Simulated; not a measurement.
**Molecular dynamics of AlN2H6F3 (part 1 of 3)**

The run: molecular dynamics of AlN2H6F3. Method and program: RKS revPBE-D4/def2-SVP.

It belongs to a series of runs on one base structure; here: dynamics from the highest image of the converged band.

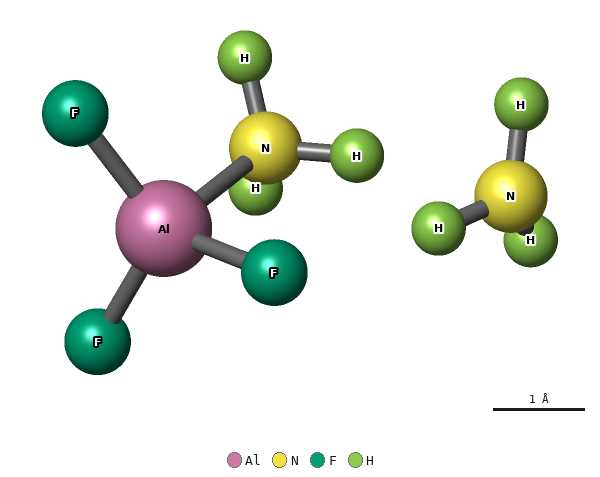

Fig. 1: The structure as given in the input (ball-and-stick view, seen at an oblique angle). Sticks mark near contacts. Bond lengths as drawn: Al–F 1.69 to 1.70 Å, Al–N 2.01 Å and H–N 1.02 to 1.05 Å.

The input:
```yaml
crystal:
  periodic: [false, false, false]
  atoms:
    - { symbol: Al, position_ang: [-0.122375, -1.693157, 0.471464] }
    - { symbol: "N", position_ang: [-1.052327, -0.122715, -0.363818] }
    - { symbol: F, position_ang: [-0.091155, -2.803648, -0.799302] }
    - { symbol: F, position_ang: [-1.111251, -2.03191, 1.796539] }
    - { symbol: H, position_ang: [1.488144, 0.915346, 0.299831] }
    - { symbol: F, position_ang: [1.378464, -0.976737, 0.847238] }
    - { symbol: H, position_ang: [-0.380539, 0.688352, -0.358495] }
    - { symbol: "N", position_ang: [1.283882, 1.847733, -0.076311] }
    - { symbol: H, position_ang: [-1.8993, 0.148241, 0.155019] }
    - { symbol: H, position_ang: [-1.329396, -0.31212, -1.337147] }
    - { symbol: H, position_ang: [1.207957, 1.922993, -1.088681] }
    - { symbol: H, position_ang: [0.627695, 2.417626, 0.453763] }
basis:
  gaussian: { orbitals: def2-SVP }
hamiltonian:
  xc: revpbe
  dispersion: d4
md:
  timestep: 0.5
  n_steps: 200
  ensemble: nve
  temperature: 300.0
  initial_velocities: maxwell_boltzmann
  seed: 8840
```

Command:
```bash
dft run input.yaml --threads 2 --pin off --max-ram 3072MiB --backend cpu --events-out ev --progress --plain --runs-dir out
```

Log:
```
Engine: dft, aarch64-unknown-linux-gnu
Functional definition: revPBE
  parameter kappa = 1.245
  parameter beta = 0.06672455060314922
  exchange = pbe_x(kappa = kappa, mu = beta*pi^2/3)
  correlation = pbe_c(beta = beta)
1329 factors; their error is unknown
mean field evaluation 1: about -17801.4126 eV, gradient 9.3e1 eV
mean field evaluation 2: about -17761.5222 eV, gradient 1.6e2 eV
mean field evaluation 4: about -17816.5240 eV, gradient 1.2e1 eV
mean field evaluation 8: about -17816.8165 eV, gradient 2.2e-1 eV
mean field evaluation 16: about -17816.7427 eV, gradient 1.5e-4 eV
mean field -17816.74269729 eV, -654.7532175035 hartree, gradient 6.3e-5 eV, S^2 0.000000; 0 other end points of the search recorded, 0 dependent functions left out
the calculation of the forces begins
reference -17816.74275453 eV, -654.7532196071 hartree; 30, 30 occupied and 88, 88 virtual orbitals, 1329 factors
md step     0: t =     0.00 fs  T =   300.0 K  F+E_penalty+E_count = -17817.30912408 eV  E_kin = 0.387780 eV  conserved = -17816.92134408 eV  (27 SCF iters)
these checks for a lower state are left out or cut short: starts, cluster_reference, orbital_swaps, neighbouring_geometries, increment
1329 factors; their error is unknown
mean field -17816.73359214 eV, -654.7528828954 hartree, gradient 2.3e-5 eV, S^2 0.000000; 0 other end points of the search recorded, 0 dependent functions left out
the calculation of the forces begins
reference -17816.73364931 eV, -654.7528849965 hartree; 30, 30 occupied and 88, 88 virtual orbitals, 1329 factors
md step     1: t =     0.50 fs  T =   293.4 K  F+E_penalty+E_count = -17817.30039047 eV  E_kin = 0.379193 eV  conserved = -17816.92119697 eV  (28 SCF iters, 3 dispersion substeps)
[... from here on the SCF iterations and repeated set-up lines of each step are left out, up to the last step ...]
md step     2: t =     1.00 fs  T =   275.3 K  F+E_penalty+E_count = -17817.27653707 eV  E_kin = 0.355896 eV  conserved = -17816.92064133 eV  (28 SCF iters, 3 dispersion substeps)
md step     3: t =     1.50 fs  T =   252.6 K  F+E_penalty+E_count = -17817.24642072 eV  E_kin = 0.326522 eV  conserved = -17816.91989847 eV  (28 SCF iters, 3 dispersion substeps)
md step     4: t =     2.00 fs  T =   233.8 K  F+E_penalty+E_count = -17817.22159476 eV  E_kin = 0.302251 eV  conserved = -17816.91934384 eV  (28 SCF iters, 3 dispersion substeps)
md step     5: t =     2.50 fs  T =   225.4 K  F+E_penalty+E_count = -17817.21060553 eV  E_kin = 0.291328 eV  conserved = -17816.91927726 eV  (28 SCF iters, 3 dispersion substeps)
md step     6: t =     3.00 fs  T =   228.1 K  F+E_penalty+E_count = -17817.21452224 eV  E_kin = 0.294823 eV  conserved = -17816.91969901 eV  (28 SCF iters, 3 dispersion substeps)
md step     7: t =     3.50 fs  T =   237.2 K  F+E_penalty+E_count = -17817.22691102 eV  E_kin = 0.306591 eV  conserved = -17816.92032046 eV  (28 SCF iters, 3 dispersion substeps)
md step     8: t =     4.00 fs  T =   245.5 K  F+E_penalty+E_count = -17817.23810566 eV  E_kin = 0.317310 eV  conserved = -17816.92079585 eV  (28 SCF iters, 3 dispersion substeps)
md step     9: t =     4.50 fs  T =   247.2 K  F+E_penalty+E_count = -17817.24046957 eV  E_kin = 0.319536 eV  conserved = -17816.92093335 eV  (28 SCF iters, 3 dispersion substeps)
md step    10: t =     5.00 fs  T =   240.4 K  F+E_penalty+E_count = -17817.23149114 eV  E_kin = 0.310754 eV  conserved = -17816.92073759 eV  (28 SCF iters, 3 dispersion substeps)
md step    11: t =     5.50 fs  T =   227.1 K  F+E_penalty+E_count = -17817.21390878 eV  E_kin = 0.293575 eV  conserved = -17816.92033398 eV  (28 SCF iters, 3 dispersion substeps)
md step    12: t =     6.00 fs  T =   212.0 K  F+E_penalty+E_count = -17817.19386234 eV  E_kin = 0.273979 eV  conserved = -17816.91988305 eV  (28 SCF iters, 3 dispersion substeps)
md step    13: t =     6.50 fs  T =   200.3 K  F+E_penalty+E_count = -17817.17837298 eV  E_kin = 0.258845 eV  conserved = -17816.91952806 eV  (28 SCF iters, 3 dispersion substeps)
md step    14: t =     7.00 fs  T =   196.2 K  F+E_penalty+E_count = -17817.17302652 eV  E_kin = 0.253657 eV  conserved = -17816.91936933 eV  (28 SCF iters, 3 dispersion substeps)
md step    15: t =     7.50 fs  T =   201.8 K  F+E_penalty+E_count = -17817.18032700 eV  E_kin = 0.260874 eV  conserved = -17816.91945292 eV  (28 SCF iters, 3 dispersion substeps)
md step    16: t =     8.00 fs  T =   216.0 K  F+E_penalty+E_count = -17817.19895992 eV  E_kin = 0.279200 eV  conserved = -17816.91976034 eV  (28 SCF iters, 3 dispersion substeps)
md step    17: t =     8.50 fs  T =   235.1 K  F+E_penalty+E_count = -17817.22409729 eV  E_kin = 0.303887 eV  conserved = -17816.92021040 eV  (28 SCF iters, 3 dispersion substeps)
md step    18: t =     9.00 fs  T =   253.8 K  F+E_penalty+E_count = -17817.24873893 eV  E_kin = 0.328074 eV  conserved = -17816.92066454 eV  (28 SCF iters, 3 dispersion substeps)
md step    19: t =     9.50 fs  T =   266.9 K  F+E_penalty+E_count = -17817.26595107 eV  E_kin = 0.345002 eV  conserved = -17816.92094952 eV  (29 SCF iters, 3 dispersion substeps)
md step    20: t =    10.00 fs  T =   271.3 K  F+E_penalty+E_count = -17817.27157919 eV  E_kin = 0.350667 eV  conserved = -17816.92091252 eV  (28 SCF iters, 3 dispersion substeps)
md step    21: t =    10.50 fs  T =   267.7 K  F+E_penalty+E_count = -17817.26652461 eV  E_kin = 0.346011 eV  conserved = -17816.92051370 eV  (28 SCF iters, 3 dispersion substeps)
md step    22: t =    11.00 fs  T =   260.9 K  F+E_penalty+E_count = -17817.25717992 eV  E_kin = 0.337268 eV  conserved = -17816.91991182 eV  (29 SCF iters, 3 dispersion substeps)
md step    23: t =    11.50 fs  T =   257.9 K  F+E_penalty+E_count = -17817.25285826 eV  E_kin = 0.333423 eV  conserved = -17816.91943567 eV  (29 SCF iters, 3 dispersion substeps)
md step    24: t =    12.00 fs  T =   264.1 K  F+E_penalty+E_count = -17817.26080697 eV  E_kin = 0.341424 eV  conserved = -17816.91938264 eV  (29 SCF iters, 3 dispersion substeps)
md step    25: t =    12.50 fs  T =   280.1 K  F+E_penalty+E_count = -17817.28183597 eV  E_kin = 0.362059 eV  conserved = -17816.91977699 eV  (29 SCF iters, 3 dispersion substeps)
md step    26: t =    13.00 fs  T =   301.4 K  F+E_penalty+E_count = -17817.30997194 eV  E_kin = 0.389625 eV  conserved = -17816.92034663 eV  (29 SCF iters, 3 dispersion substeps)
md step    27: t =    13.50 fs  T =   321.6 K  F+E_penalty+E_count = -17817.33647187 eV  E_kin = 0.415726 eV  conserved = -17816.92074556 eV  (29 SCF iters, 3 dispersion substeps)
md step    28: t =    14.00 fs  T =   335.9 K  F+E_penalty+E_count = -17817.35503097 eV  E_kin = 0.434242 eV  conserved = -17816.92078943 eV  (29 SCF iters, 3 dispersion substeps)
md step    29: t =    14.50 fs  T =   343.7 K  F+E_penalty+E_count = -17817.36472322 eV  E_kin = 0.444211 eV  conserved = -17816.92051223 eV  (29 SCF iters, 3 dispersion substeps)
md step    30: t =    15.00 fs  T =   347.8 K  F+E_penalty+E_count = -17817.36965501 eV  E_kin = 0.449572 eV  conserved = -17816.92008288 eV  (29 SCF iters, 3 dispersion substeps)
md step    31: t =    15.50 fs  T =   353.4 K  F+E_penalty+E_count = -17817.37647572 eV  E_kin = 0.456785 eV  conserved = -17816.91969041 eV  (29 SCF iters, 3 dispersion substeps)
md step    32: t =    16.00 fs  T =   365.1 K  F+E_penalty+E_count = -17817.39144204 eV  E_kin = 0.471969 eV  conserved = -17816.91947314 eV  (29 SCF iters, 3 dispersion substeps)
md step    33: t =    16.50 fs  T =   385.8 K  F+E_penalty+E_count = -17817.41818981 eV  E_kin = 0.498696 eV  conserved = -17816.91949411 eV  (29 SCF iters, 3 dispersion substeps)
md step    34: t =    17.00 fs  T =   415.4 K  F+E_penalty+E_count = -17817.45666211 eV  E_kin = 0.536915 eV  conserved = -17816.91974714 eV  (29 SCF iters, 3 dispersion substeps)
md step    35: t =    17.50 fs  T =   451.0 K  F+E_penalty+E_count = -17817.50314463 eV  E_kin = 0.582968 eV  conserved = -17816.92017688 eV  (29 SCF iters, 3 dispersion substeps)
md step    36: t =    18.00 fs  T =   487.7 K  F+E_penalty+E_count = -17817.55113223 eV  E_kin = 0.630436 eV  conserved = -17816.92069588 eV  (29 SCF iters, 3 dispersion substeps)
md step    37: t =    18.50 fs  T =   519.5 K  F+E_penalty+E_count = -17817.59275276 eV  E_kin = 0.671559 eV  conserved = -17816.92119353 eV  (29 SCF iters, 3 dispersion substeps)
md step    38: t =    19.00 fs  T =   540.8 K  F+E_penalty+E_count = -17817.62057887 eV  E_kin = 0.699037 eV  conserved = -17816.92154208 eV  (29 SCF iters, 3 dispersion substeps)
md step    39: t =    19.50 fs  T =   547.8 K  F+E_penalty+E_count = -17817.62967115 eV  E_kin = 0.708051 eV  conserved = -17816.92161974 eV  (29 SCF iters, 3 dispersion substeps)
md step    40: t =    20.00 fs  T =   540.0 K  F+E_penalty+E_count = -17817.61941219 eV  E_kin = 0.698037 eV  conserved = -17816.92137503 eV  (29 SCF iters, 3 dispersion substeps)
md step    41: t =    20.50 fs  T =   520.8 K  F+E_penalty+E_count = -17817.59413900 eV  E_kin = 0.673229 eV  conserved = -17816.92090975 eV  (29 SCF iters, 3 dispersion substeps)
md step    42: t =    21.00 fs  T =   495.8 K  F+E_penalty+E_count = -17817.56141920 eV  E_kin = 0.640931 eV  conserved = -17816.92048806 eV  (29 SCF iters, 3 dispersion substeps)
md step    43: t =    21.50 fs  T =   470.1 K  F+E_penalty+E_count = -17817.52799645 eV  E_kin = 0.607611 eV  conserved = -17816.92038579 eV  (29 SCF iters, 3 dispersion substeps)
md step    44: t =    22.00 fs  T =   444.9 K  F+E_penalty+E_count = -17817.49571067 eV  E_kin = 0.575050 eV  conserved = -17816.92066041 eV  (29 SCF iters, 3 dispersion substeps)
md step    45: t =    22.50 fs  T =   417.4 K  F+E_penalty+E_count = -17817.46066518 eV  E_kin = 0.539581 eV  conserved = -17816.92108447 eV  (29 SCF iters, 3 dispersion substeps)
md step    46: t =    23.00 fs  T =   383.1 K  F+E_penalty+E_count = -17817.41656935 eV  E_kin = 0.495241 eV  conserved = -17816.92132876 eV  (29 SCF iters, 3 dispersion substeps)
md step    47: t =    23.50 fs  T =   339.2 K  F+E_penalty+E_count = -17817.35966143 eV  E_kin = 0.438462 eV  conserved = -17816.92119953 eV  (29 SCF iters, 3 dispersion substeps)
md step    48: t =    24.00 fs  T =   287.0 K  F+E_penalty+E_count = -17817.29175406 eV  E_kin = 0.371034 eV  conserved = -17816.92072032 eV  (29 SCF iters, 3 dispersion substeps)
md step    49: t =    24.50 fs  T =   232.1 K  F+E_penalty+E_count = -17817.22005849 eV  E_kin = 0.300000 eV  conserved = -17816.92005886 eV  (29 SCF iters, 3 dispersion substeps)
md step    50: t =    25.00 fs  T =   182.0 K  F+E_penalty+E_count = -17817.15473019 eV  E_kin = 0.235315 eV  conserved = -17816.91941518 eV  (29 SCF iters, 3 dispersion substeps)
md step    51: t =    25.50 fs  T =   144.5 K  F+E_penalty+E_count = -17817.10578683 eV  E_kin = 0.186840 eV  conserved = -17816.91894683 eV  (29 SCF iters, 3 dispersion substeps)
md step    52: t =    26.00 fs  T =   125.2 K  F+E_penalty+E_count = -17817.08058791 eV  E_kin = 0.161845 eV  conserved = -17816.91874333 eV  (29 SCF iters, 3 dispersion substeps)
md step    53: t =    26.50 fs  T =   126.5 K  F+E_penalty+E_count = -17817.08236496 eV  E_kin = 0.163539 eV  conserved = -17816.91882550 eV  (30 SCF iters, 3 dispersion substeps)
md step    54: t =    27.00 fs  T =   147.5 K  F+E_penalty+E_count = -17817.10983787 eV  E_kin = 0.190678 eV  conserved = -17816.91916012 eV  (30 SCF iters, 3 dispersion substeps)
md step    55: t =    27.50 fs  T =   184.2 K  F+E_penalty+E_count = -17817.15773088 eV  E_kin = 0.238058 eV  conserved = -17816.91967288 eV  (30 SCF iters, 3 dispersion substeps)
md step    56: t =    28.00 fs  T =   230.3 K  F+E_penalty+E_count = -17817.21798655 eV  E_kin = 0.297731 eV  conserved = -17816.92025506 eV  (29 SCF iters, 3 dispersion substeps)
md step    57: t =    28.50 fs  T =   279.1 K  F+E_penalty+E_count = -17817.28154196 eV  E_kin = 0.360773 eV  conserved = -17816.92076910 eV  (29 SCF iters, 3 dispersion substeps)
md step    58: t =    29.00 fs  T =   324.5 K  F+E_penalty+E_count = -17817.34052597 eV  E_kin = 0.419456 eV  conserved = -17816.92106967 eV  (29 SCF iters, 3 dispersion substeps)
md step    59: t =    29.50 fs  T =   363.2 K  F+E_penalty+E_count = -17817.39047949 eV  E_kin = 0.469417 eV  conserved = -17816.92106254 eV  (29 SCF iters, 3 dispersion substeps)
md step    60: t =    30.00 fs  T =   395.2 K  F+E_penalty+E_count = -17817.43167057 eV  E_kin = 0.510880 eV  conserved = -17816.92079091 eV  (29 SCF iters, 3 dispersion substeps)
md step    61: t =    30.50 fs  T =   423.8 K  F+E_penalty+E_count = -17817.46826558 eV  E_kin = 0.547792 eV  conserved = -17816.92047394 eV  (29 SCF iters, 3 dispersion substeps)
md step    62: t =    31.00 fs  T =   452.2 K  F+E_penalty+E_count = -17817.50493850 eV  E_kin = 0.584539 eV  conserved = -17816.92039913 eV  (29 SCF iters, 3 dispersion substeps)
md step    63: t =    31.50 fs  T =   481.1 K  F+E_penalty+E_count = -17817.54261742 eV  E_kin = 0.621920 eV  conserved = -17816.92069764 eV  (29 SCF iters, 3 dispersion substeps)
md step    64: t =    32.00 fs  T =   507.0 K  F+E_penalty+E_count = -17817.57658962 eV  E_kin = 0.655370 eV  conserved = -17816.92121988 eV  (30 SCF iters, 3 dispersion substeps)
md step    65: t =    32.50 fs  T =   523.8 K  F+E_penalty+E_count = -17817.59872247 eV  E_kin = 0.677070 eV  conserved = -17816.92165261 eV  (28 SCF iters, 3 dispersion substeps)
md step    66: t =    33.00 fs  T =   526.4 K  F+E_penalty+E_count = -17817.60212175 eV  E_kin = 0.680367 eV  conserved = -17816.92175493 eV  (28 SCF iters, 3 dispersion substeps)
md step    67: t =    33.50 fs  T =   513.2 K  F+E_penalty+E_count = -17817.58482780 eV  E_kin = 0.663341 eV  conserved = -17816.92148693 eV  (29 SCF iters, 3 dispersion substeps)
md step    68: t =    34.00 fs  T =   487.1 K  F+E_penalty+E_count = -17817.55056431 eV  E_kin = 0.629589 eV  conserved = -17816.92097573 eV  (29 SCF iters, 3 dispersion substeps)
md step    69: t =    34.50 fs  T =   453.7 K  F+E_penalty+E_count = -17817.50690180 eV  E_kin = 0.586490 eV  conserved = -17816.92041206 eV  (29 SCF iters, 3 dispersion substeps)
md step    70: t =    35.00 fs  T =   419.6 K  F+E_penalty+E_count = -17817.46233942 eV  E_kin = 0.542376 eV  conserved = -17816.91996302 eV  (29 SCF iters, 3 dispersion substeps)
md step    71: t =    35.50 fs  T =   389.9 K  F+E_penalty+E_count = -17817.42366494 eV  E_kin = 0.503937 eV  conserved = -17816.91972830 eV  (29 SCF iters, 3 dispersion substeps)
md step    72: t =    36.00 fs  T =   367.2 K  F+E_penalty+E_count = -17817.39433675 eV  E_kin = 0.474606 eV  conserved = -17816.91973093 eV  (29 SCF iters, 3 dispersion substeps)
md step    73: t =    36.50 fs  T =   351.3 K  F+E_penalty+E_count = -17817.37407760 eV  E_kin = 0.454147 eV  conserved = -17816.91993012 eV  (29 SCF iters, 3 dispersion substeps)
md step    74: t =    37.00 fs  T =   339.8 K  F+E_penalty+E_count = -17817.35950795 eV  E_kin = 0.439265 eV  conserved = -17816.92024287 eV  (29 SCF iters, 3 dispersion substeps)
md step    75: t =    37.50 fs  T =   328.7 K  F+E_penalty+E_count = -17817.34548897 eV  E_kin = 0.424925 eV  conserved = -17816.92056422 eV  (29 SCF iters, 3 dispersion substeps)
md step    76: t =    38.00 fs  T =   314.1 K  F+E_penalty+E_count = -17817.32684682 eV  E_kin = 0.406066 eV  conserved = -17816.92078059 eV  (29 SCF iters, 3 dispersion substeps)
md step    77: t =    38.50 fs  T =   293.5 K  F+E_penalty+E_count = -17817.30021252 eV  E_kin = 0.379425 eV  conserved = -17816.92078775 eV  (29 SCF iters, 3 dispersion substeps)
md step    78: t =    39.00 fs  T =   267.0 K  F+E_penalty+E_count = -17817.26563908 eV  E_kin = 0.345109 eV  conserved = -17816.92052975 eV  (29 SCF iters, 3 dispersion substeps)
md step    79: t =    39.50 fs  T =   237.7 K  F+E_penalty+E_count = -17817.22735315 eV  E_kin = 0.307290 eV  conserved = -17816.92006306 eV  (29 SCF iters, 3 dispersion substeps)
md step    80: t =    40.00 fs  T =   211.3 K  F+E_penalty+E_count = -17817.19270586 eV  E_kin = 0.273110 eV  conserved = -17816.91959626 eV  (29 SCF iters, 3 dispersion substeps)
md step    81: t =    40.50 fs  T =   193.0 K  F+E_penalty+E_count = -17817.16887005 eV  E_kin = 0.249456 eV  conserved = -17816.91941430 eV  (29 SCF iters, 3 dispersion substeps)
md step    82: t =    41.00 fs  T =   184.8 K  F+E_penalty+E_count = -17817.15856502 eV  E_kin = 0.238892 eV  conserved = -17816.91967271 eV  (29 SCF iters, 3 dispersion substeps)
md step    83: t =    41.50 fs  T =   183.8 K  F+E_penalty+E_count = -17817.15781514 eV  E_kin = 0.237577 eV  conserved = -17816.92023848 eV  (28 SCF iters, 3 dispersion substeps)
md step    84: t =    42.00 fs  T =   183.5 K  F+E_penalty+E_count = -17817.15796099 eV  E_kin = 0.237192 eV  conserved = -17816.92076888 eV  (28 SCF iters, 3 dispersion substeps)
md step    85: t =    42.50 fs  T =   177.8 K  F+E_penalty+E_count = -17817.15076808 eV  E_kin = 0.229805 eV  conserved = -17816.92096308 eV  (28 SCF iters, 3 dispersion substeps)
```

The revPBE-D4/def2-SVP dynamics run behind this (12 atoms in its input) took 6.7 min (wall time) on 2 threads of Arm Neoverse V2, with a peak memory of 0.14 GiB. The host was shared, and the program was a development build.
